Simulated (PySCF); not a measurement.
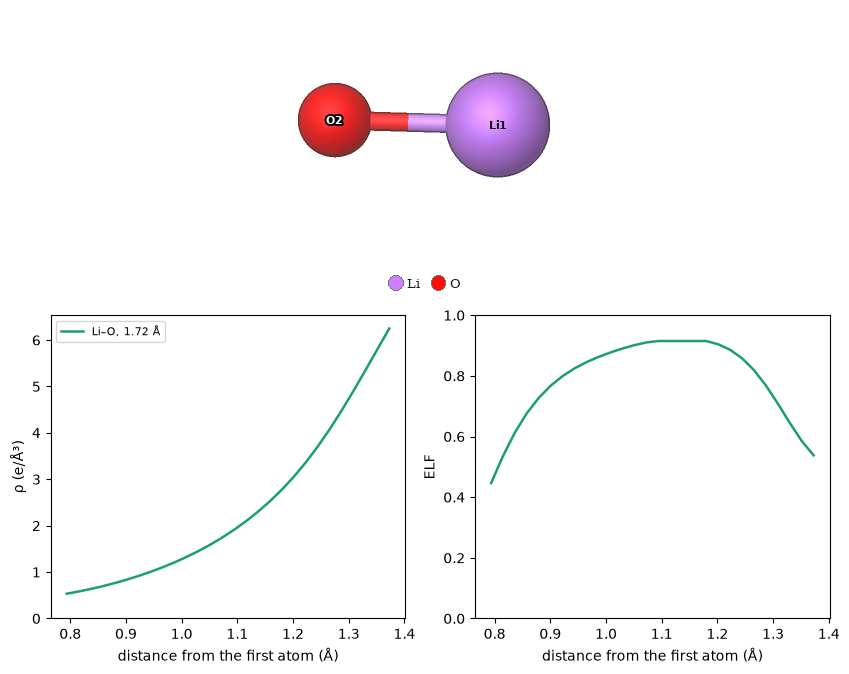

LiO (doublet). Total electron density and electron localisation function along straight lines between neighbouring atoms. The curves leave out the atomic cores. The structure is drawn too.

Method: PySCF 2.14.0, PBE0/aug-pcseg-1, non-relativistic, at a bond length of 1.716 Å.

**What kind of bonding do the profiles show?**

Li–O (1.72 Å): ρ is about 0.7 e/Å³ halfway; the ELF peaks at about 0.90 in the valence shell of O, 0.6 Å from its nucleus, and falls to about 0.25 next to Li: a largely ionic contact.
